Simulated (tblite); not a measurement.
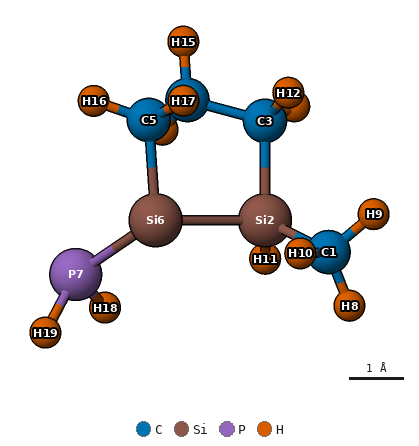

Figure 1. The starting structure (ball-and-stick view, seen at a tilt; atoms are numbered from 1 in the order of the input). Bond lengths as drawn: C–C 1.51 to 1.53 Å, C–H 1.09 to 1.12 Å, C–Si 1.84 to 1.88 Å, H–P 1.45 to 1.47 Å, H–Si 1.44 Å, P–Si 2.18 Å and Si–Si 2.27 Å.

# Geometry relaxation, with input and output: C₄H₁₂PSi₂ (part 1 of 2)

- system: C₄H₁₂PSi₂, multiplicity 2
- method: GFN2-xTB geometry optimisation, gas phase (tblite 0.8.0)

It belongs to a series of runs on one base structure; here: H removed from Si.

### Input
```
{"job": {"kind": "relax", "xc": "GFN2-xTB", "basis": "xTB"}, "charge": 0, "multiplicity": 2}
C      0.333000     2.626900     0.096600
Si     0.223800     0.949700    -0.648700
C     -1.502500     0.223400    -0.616400
C     -1.321900    -1.230800    -0.257000
C     -0.705200    -1.292200     1.138100
Si     0.987400    -0.500400     0.920400
P      2.483800    -1.866700     0.103600
H      1.116800     3.240500    -0.371700
H     -0.638700     3.163500     0.061000
H      0.554000     2.511100     1.190500
H      0.886300     0.779500    -1.917000
H     -2.151300     0.720500     0.146000
H     -1.959000     0.290500    -1.624200
H     -0.634600    -1.726600    -0.964600
H     -2.307600    -1.727400    -0.218900
H     -0.650500    -2.298500     1.557300
H     -1.279100    -0.569500     1.764300
H      2.851300    -1.577600    -1.267800
H      3.704200    -1.706600     0.901000
```

The first line tells a small driver script what to run in tblite; the rest is the geometry in Å.

Run on 1 CPU thread, shared host.

Launch command:
```bash
OMP_NUM_THREADS=1 python <driver script> task.json out
```

### What the program printed
```
step      E/eV     max force
  0    -559.22490    2.119
  1    -559.48695    1.655
  2    -559.77201    1.271
  3    -559.93284    1.150
  4    -560.05837    0.901
  5    -560.09326    0.798
  6    -560.13074    0.455
  7    -560.15348    0.447
  8    -560.17431    0.365
  9    -560.18797    0.255
 10    -560.19971    0.278
 11    -560.21402    0.286
 12    -560.22888    0.313
 13    -560.23974    0.334
 14    -560.24780    0.261
 15    -560.25433    0.161
 16    -560.25994    0.222
 17    -560.26557    0.287
 18    -560.27089    0.242
 19    -560.27550    0.171
 20    -560.27966    0.138
 21    -560.28298    0.130
 22    -560.28541    0.155
 23    -560.28748    0.125
 24    -560.28917    0.076
 25    -560.29040    0.077
 26    -560.29143    0.073
 27    -560.29258    0.083
 28    -560.29394    0.109
 29    -560.29522    0.086
 30    -560.29617    0.085
 31    -560.29699    0.079
 32    -560.29800    0.093
 33    -560.29922    0.109
 34    -560.30040    0.078
 35    -560.30143    0.082
 36    -560.30243    0.077
 37    -560.30348    0.093
 38    -560.30438    0.084
 39    -560.30494    0.051
 40    -560.30531    0.046
 41    -560.30575    0.060
 42    -560.30640    0.100
 43    -560.30723    0.120
 44    -560.30809    0.106
 45    -560.30886    0.076
 46    -560.30963    0.067
 47    -560.31044    0.086
 48    -560.31128    0.095
 49    -560.31204    0.083
 50    -560.31276    0.069
 51    -560.31361    0.067
 52    -560.31455    0.093
 53    -560.31533    0.081
 54    -560.31593    0.054
 55    -560.31648    0.058
 56    -560.31713    0.069
 57    -560.31788    0.075
 58    -560.31853    0.057
 59    -560.31903    0.045
 60    -560.31951    0.059
 61    -560.32006    0.060
 62    -560.32057    0.069
 63    -560.32113    0.053
 64    -560.32164    0.047
 65    -560.32194    0.045
 66    -560.32244    0.053
 67    -560.32295    0.055
 68    -560.32359    0.049
 69    -560.32430    0.060
 70    -560.32513    0.069
 71    -560.32606    0.069
 72    -560.32690    0.108
 73    -560.32795    0.088
 74    -560.32903    0.083
 75    -560.33079    0.082
 76    -560.33139    0.077
 77    -560.33273    0.069
 78    -560.33376    0.074
 79    -560.33493    0.074
 80    -560.33605    0.084
 81    -560.33695    0.080
 82    -560.33788    0.058
 83    -560.33849    0.054
 84    -560.33913    0.060
 85    -560.33959    0.052
 86    -560.33997    0.039
 87    -560.34032    0.036
 88    -560.34068    0.056
 89    -560.34095    0.048
 90    -560.34124    0.032
 91    -560.34142    0.026
 92    -560.34155    0.032
 93    -560.34173    0.039
 94    -560.34196    0.044
 95    -560.34218    0.037
 96    -560.34239    0.032
 97    -560.34256    0.027
 98    -560.34271    0.025
 99    -560.34284    0.026
100    -560.34295    0.021
101    -560.34306    0.026
102    -560.34315    0.024
103    -560.34324    0.023
104    -560.34332    0.024
105    -560.34346    0.031
106    -560.34361    0.030
107    -560.34383    0.036
108    -560.34407    0.042
109    -560.34433    0.039
110    -560.34462    0.040
111    -560.34499    0.041
112    -560.34544    0.042
113    -560.34592    0.045
114    -560.34640    0.053
115    -560.34651    0.162
116    -560.34719    0.071
117    -560.34782    0.054
118    -560.34850    0.043
119    -560.34906    0.050
120    -560.34964    0.052
121    -560.35031    0.057
122    -560.35071    0.119
123    -560.35132    0.054
124    -560.35166    0.037
125    -560.35198    0.041
126    -560.35220    0.031
127    -560.35231    0.043
128    -560.35246    0.018
129    -560.35253    0.018
130    -560.35260    0.016
131    -560.35263    0.015
132    -560.35267    0.014
133    -560.35270    0.013
134    -560.35274    0.011
135    -560.35278    0.013
136    -560.35282    0.015
137    -560.35284    0.013
138    -560.35286    0.014
139    -560.35289    0.018
140    -560.35293    0.025
141    -560.35296    0.019
142    -560.35299    0.013
143    -560.35302    0.013
144    -560.35304    0.014
145    -560.35307    0.015
146    -560.35311    0.017
147    -560.35314    0.013
148    -560.35317    0.015
149    -560.35320    0.016
150    -560.35323    0.015
151    -560.35326    0.011
152    -560.35329    0.010
153    -560.35330    0.010
154    -560.35332    0.012
155    -560.35334    0.010
156    -560.35335    0.007
```

### Trajectory as extended XYZ (Å, eV, eV/Å), 12 of the 157 frames kept, from step=0 to step=156
```
19
Properties=species:S:1:pos:R:3:forces:R:3 step=0 energy=-559.22490
C     0.3330    2.6269    0.0966   -0.3120   1.6480   1.2480
Si    0.2238    0.9497   -0.6487    0.3910  -0.2400  -0.2300
C    -1.5025    0.2234   -0.6164   -0.7480   0.3240  -0.6560
C    -1.3219   -1.2308   -0.2570   -0.3770  -0.6000   0.5630
C    -0.7052   -1.2922    1.1381   -0.2850   0.1890   0.2670
Si    0.9874   -0.5004    0.9204    1.1870   0.7450   0.7040
P     2.4838   -1.8667    0.1036    0.9660  -1.8750  -0.2000
H     1.1168    3.2405   -0.3717   -0.5020  -0.1860   0.3690
H    -0.6387    3.1635    0.0610    0.7560  -0.1310  -0.1980
H     0.5540    2.5111    1.1905    0.0060   0.3420  -0.9690
H     0.8863    0.7795   -1.9170    0.0380   0.1130  -0.6810
H    -2.1513    0.7205    0.1460    0.3220  -0.3230  -0.7760
H    -1.9590    0.2905   -1.6242   -0.1480   0.1070   0.6350
H    -0.6346   -1.7266   -0.9646   -0.5640  -0.0200   0.0680
H    -2.3076   -1.7274   -0.2189    0.3570  -0.1040  -0.3220
H    -0.6505   -2.2985    1.5573   -0.4220   0.1940   0.0320
H    -1.2791   -0.5695    1.7643    0.1410  -0.9980   0.0180
H     2.8513   -1.5776   -1.2678    0.2060   0.4130   1.2700
H     3.7042   -1.7066    0.9010   -1.0110   0.4020  -1.1430
19
Properties=species:S:1:pos:R:3:forces:R:3 step=14 energy=-560.24780
C     0.3329    2.7253    0.1125   -0.0430   0.0520   0.0160
Si    0.2943    0.9840   -0.6604    0.1080  -0.1260   0.0700
C    -1.4552    0.2050   -0.6581   -0.0520   0.0230   0.0190
C    -1.3399   -1.2530   -0.2175    0.0330  -0.0240   0.0110
C    -0.6579   -1.3395    1.1450    0.0270   0.0310   0.0020
Si    1.1012   -0.5881    0.8940    0.1110  -0.0260   0.0620
P     2.5096   -2.2089    0.1352   -0.1310   0.2090   0.0850
H     1.0994    3.3436   -0.3459   -0.0560  -0.0460   0.0300
H    -0.6199    3.2329   -0.0087    0.0480   0.0210  -0.0420
H     0.5420    2.6732    1.1802   -0.0160   0.0220  -0.1120
H     0.7889    0.9620   -2.0487   -0.0190   0.1380  -0.0500
H    -2.0937    0.7362    0.0489   -0.0540   0.0020   0.0130
H    -1.9505    0.2604   -1.6287    0.0540   0.0020   0.0150
H    -0.7276   -1.7948   -0.9443   -0.0900  -0.1040  -0.0820
H    -2.3247   -1.7333   -0.1856    0.0330   0.0730  -0.0110
H    -0.6588   -2.3642    1.5193    0.0090   0.0520  -0.0340
H    -1.2160   -0.7194    1.8496   -0.0150  -0.1370   0.0690
H     2.7653   -1.4456   -0.9954    0.0880  -0.0880  -0.0050
H     3.6006   -1.6667    0.8012   -0.0340  -0.0750  -0.0590
19
Properties=species:S:1:pos:R:3:forces:R:3 step=28 energy=-560.29394
C     0.3203    2.7545    0.0920   -0.0100  -0.0130  -0.0110
Si    0.3213    0.9980   -0.6459   -0.0340   0.0150  -0.1020
C    -1.4267    0.2027   -0.6502    0.0290   0.0590   0.0070
C    -1.3457   -1.2549   -0.1999    0.0160   0.0290  -0.0220
C    -0.6331   -1.3702    1.1443    0.0230   0.0020   0.0180
Si    1.1095   -0.5589    0.9167   -0.0190  -0.0320   0.0330
P     2.4624   -2.2106    0.1687   -0.0490  -0.0590   0.0000
H     1.1007    3.3555   -0.3596    0.0160   0.0280   0.0050
H    -0.6242    3.2550   -0.0874   -0.0220   0.0350  -0.0170
H     0.4930    2.7421    1.1627   -0.0270   0.0120   0.0280
H     0.7398    1.1240   -2.0623    0.0060  -0.0370   0.0480
H    -2.0797    0.7432    0.0365   -0.0250   0.0120  -0.0070
H    -1.8880    0.2585   -1.6370   -0.0220  -0.0130   0.0410
H    -0.7947   -1.8369   -0.9443   -0.0060  -0.0210  -0.0470
H    -2.3521   -1.6796   -0.1298    0.0000  -0.0170  -0.0100
H    -0.5726   -2.4137    1.4546    0.0190  -0.0140  -0.0250
H    -1.2238   -0.8452    1.8964    0.0490   0.0140   0.0420
H     2.7939   -1.5101   -0.9776    0.0140  -0.0010  -0.0480
H     3.5900   -1.7441    0.8148    0.0410   0.0020   0.0660
19
Properties=species:S:1:pos:R:3:forces:R:3 step=43 energy=-560.30723
C     0.2854    2.7884    0.0702    0.0050  -0.0140  -0.0120
Si    0.3020    1.0233   -0.6522    0.0860  -0.0180   0.0810
C    -1.4407    0.2292   -0.6261    0.0100  -0.0110  -0.0060
C    -1.3460   -1.2339   -0.1944    0.0000   0.0060   0.0080
C    -0.5912   -1.3849    1.1244   -0.0100  -0.0060   0.0100
Si    1.1348   -0.5520    0.8877   -0.0340   0.0390  -0.0210
P     2.4478   -2.2516    0.1833    0.0520   0.0090  -0.0390
H     1.1061    3.3766   -0.3257    0.0080  -0.0150  -0.0040
H    -0.6352    3.3080   -0.1760    0.0050  -0.0050  -0.0050
H     0.3846    2.7785    1.1510   -0.0400   0.0040   0.0020
H     0.7549    1.1044   -2.0545   -0.0160   0.0080  -0.0410
H    -2.0917    0.7654    0.0662    0.0080  -0.0110   0.0110
H    -1.9126    0.2790   -1.6067   -0.0540   0.0260  -0.0070
H    -0.8192   -1.8047   -0.9676   -0.0350   0.0150   0.0080
H    -2.3511   -1.6585   -0.0999    0.0180  -0.0110  -0.0220
H    -0.5037   -2.4421    1.3787    0.0080   0.0000   0.0170
H    -1.1571   -0.9057    1.9244   -0.0200   0.0120  -0.0090
H     2.8532   -1.5847   -0.9635    0.0020  -0.0080   0.0240
H     3.5699   -1.8256    0.8732    0.0060  -0.0210   0.0050
19
Properties=species:S:1:pos:R:3:forces:R:3 step=57 energy=-560.31788
C     0.2555    2.7925    0.0407    0.0200  -0.0050  -0.0130
Si    0.3114    1.0193   -0.6553   -0.0370   0.0160  -0.0520
C    -1.4465    0.2566   -0.5818    0.0240  -0.0060   0.0080
C    -1.3493   -1.2199   -0.2015   -0.0100   0.0150   0.0030
C    -0.5703   -1.3963    1.1014   -0.0120   0.0060  -0.0160
Si    1.1568   -0.5637    0.8566    0.0370  -0.0640   0.0150
P     2.4734   -2.2796    0.1707   -0.0190   0.0180   0.0160
H     1.1313    3.3588   -0.2543    0.0220   0.0010  -0.0100
H    -0.6168    3.3181   -0.3357    0.0200   0.0190   0.0130
H     0.2101    2.8046    1.1251   -0.0300  -0.0210  -0.0070
H     0.7102    1.1007   -2.0767    0.0060   0.0100  -0.0020
H    -2.0407    0.7788    0.1717   -0.0060  -0.0350  -0.0270
H    -1.9795    0.3550   -1.5288    0.0190   0.0060   0.0420
H    -0.8427   -1.7684   -1.0034   -0.0020   0.0130   0.0280
H    -2.3532   -1.6458   -0.1034    0.0080  -0.0160   0.0230
H    -0.4813   -2.4549    1.3499   -0.0080   0.0020  -0.0140
H    -1.1232   -0.9188    1.9118   -0.0120  -0.0100   0.0070
H     2.9675   -1.5965   -0.9259    0.0140   0.0380  -0.0340
H     3.5777   -1.9312    0.9314   -0.0360   0.0140   0.0170
19
Properties=species:S:1:pos:R:3:forces:R:3 step=71 energy=-560.32606
C     0.2590    2.7866    0.0066    0.0260   0.0100   0.0210
Si    0.2979    1.0138   -0.6837    0.0650   0.0010  -0.0110
C    -1.4555    0.2631   -0.5467   -0.0080   0.0080   0.0150
C    -1.3585   -1.2180   -0.1916   -0.0130  -0.0360   0.0010
C    -0.5622   -1.4170    1.0969    0.0060   0.0140   0.0070
Si    1.1555   -0.5746    0.8235   -0.0200   0.0490   0.0120
P     2.4831   -2.2586    0.1092   -0.0110  -0.0030  -0.0280
H     1.1938    3.3072   -0.1645    0.0360  -0.0060  -0.0260
H    -0.5285    3.3647   -0.4677    0.0140  -0.0020   0.0270
H     0.0789    2.7867    1.0765   -0.0390   0.0220   0.0150
H     0.6723    1.1056   -2.1106   -0.0090  -0.0220  -0.0100
H    -2.0082    0.7749    0.2414   -0.0470   0.0200   0.0240
H    -2.0265    0.3974   -1.4648   -0.0180  -0.0660  -0.0060
H    -0.8654   -1.7543   -1.0074    0.0330  -0.0230  -0.0240
H    -2.3576   -1.6494   -0.0847   -0.0580   0.0030   0.0200
H    -0.4656   -2.4789    1.3313   -0.0090   0.0180  -0.0560
H    -1.1040   -0.9566    1.9250    0.0030   0.0110  -0.0110
H     3.0785   -1.5110   -0.8945    0.0090   0.0180   0.0380
H     3.5031   -1.9725    0.9984    0.0430  -0.0180  -0.0080
```

Cost: the GFN2-xTB geometry optimisation behind this (19 atoms in its input) took 1.4 s of wall time on one thread of Arm Neoverse V2, with a peak memory of 0.18 GiB. The machine was shared with other jobs, which can slow a run.
